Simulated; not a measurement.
Hf2CO2 (MXene monolayer), computed twice by G0W0.

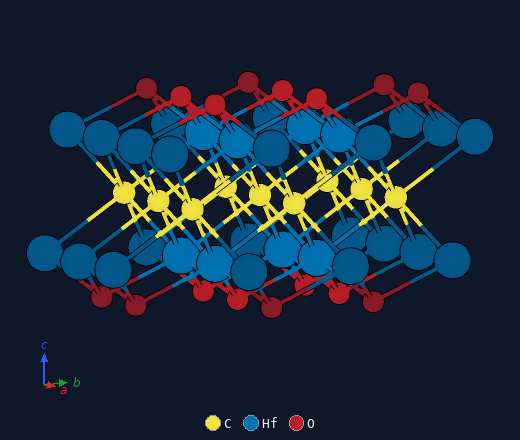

The structure (carbon yellow, hafnium blue, oxygen red). 2×2×1 cells are drawn. Some periodic images of atoms are drawn too.

The cell holds 5 atoms: 1 C, 2 Hf and 2 O. Cell: a = 3.275 Å, b = 3.275 Å, c = 32.500 Å, α = 90.0°, β = 90.0°, γ = 120.0°. It derives from C1Hf2O2. Vacuum lies along c.

```
C Hf O
1.0
     3.27457    0.00000    0.00000
    -1.63728    2.83586    0.00000
     0.00000    0.00000   32.50000
C Hf O
1 2 2
Cartesian
  0.0000 0.0000 16.2500
  0.0000 1.8906 17.6289
  1.6373 0.9453 14.8711
  1.6373 0.9453 18.5633
  0.0000 1.8906 13.9367
```

The structure was relaxed with PBE. The runs that relaxed it are not among those shown. Spin-orbit coupling is left out unless a run names it.

The first (start PBE, 9×9×1 mesh, 445 empty bands, screening to 75 eV, PAW set soft_1 files; 1 × NVIDIA H100 80GB HBM3 (shared by 6 runs) with 2 threads of AMD EPYC 7R13 (Zen 3), shared host) gave, on its mesh: starting gap 1.02 eV, G0W0 gap 1.95 eV, mean of 1 + 4πα/V (set by the cell height) 2.47, 73 s.

Q: The second changes empty bands from 445 to 817 and screening cutoff (eV) from 75.0 to 112.5. What does it give?

It gave: starting gap 1.02 eV, G0W0 gap 2.02 eV, mean of 1 + 4πα/V (set by the cell height) 2.46, 2.7 min. The G0W0 gap moves by +0.07 eV, +0.00 eV from the start and +0.07 eV from the correction. Σc changes by −0.20 eV at the valence top and −0.12 eV at the conduction bottom, and Σx − Vxc between them by +0.00 eV.

Limits: not at the basis limit; coarse mesh for a sheet; no spin-orbit coupling.

[Paths, hosts, dates, memory and timing lines, banners, echoed tables and standing remarks are left out of the program output.]

[Logs are printed without paths, hosts, clocks, repeated set-up lines and the standing remarks that a program may print on its own settings, such as how far it seeks lower states.]

[Runs of the session that timed out or met a known fault of the program may be left out.]

[Cells called generated may have been cut or substituted from an entry of the Crystallography Open Database or the Materials Project.]

[Hosts, paths, dates, database ids (printed as entryN), source tags and the programs' standing remarks are cut or masked in the printed files.]
